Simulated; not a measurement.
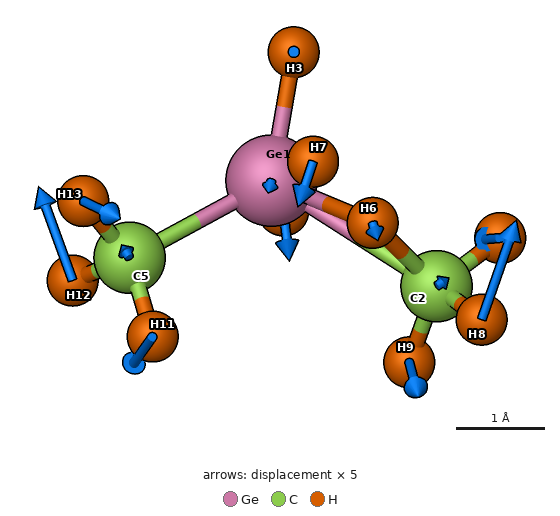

A constrained relaxation of C2H10Ge. The starting structure is drawn; blue arrows show the displacements, magnified 5 times. The two geometries are superimposed by the best rigid fit.

A ball-and-stick model, seen from a free direction.

The reaction that was planned forms Ge1–H7, C2–H6 and breaks Ge1–C2, H6–H7 (atoms numbered from 1 in input order).

These are results of an electronic-structure code, RKS PBE0-D4/def2-SVP, not measurements. Settings: held fixed: the distance between atoms 1 (Ge) and 7 (H), the distance between atoms 2 (C) and 6 (H), the distance between atoms 1 (Ge) and 2 (C), the distance between atoms 6 (H) and 7 (H), counting from 1; force threshold 0.04 eV/Å; at most 150 steps.

Which element moves most?

Answer. Hydrogen: up to 0.25 Å, against 0.04 Å for carbon.

What did the optimiser do to the structure, and how much energy did it gain?

Answer. After 7 geometry steps the energy has fallen by 0.088 eV. Largest force component left free by the constraints: 0.73 eV/Å at the start, 0.039 eV/Å at the end. The forces were under the threshold at step 4 (counted from 0), but the run went on from there. The largest move after the best rigid fit is that of an H atom, 0.25 Å. By element the largest moves are H 0.25 Å, C 0.04 Å, Ge 0.04 Å. Some distances before and after: Ge–H 1.499 → 1.531 Å, C–Ge 1.970 → 1.939 Å, Ge–H 1.801 → 1.819 Å, C–H 1.085 → 1.101 Å. Bond angles that change, for instance: H–C–H 85.7° → 78.3°, H–C–H 127.7° → 120.9°, H–C–H 116.0° → 121.8°. Cost: 5.5 s on 8 threads of Intel Xeon 6975P-C, on a shared host.
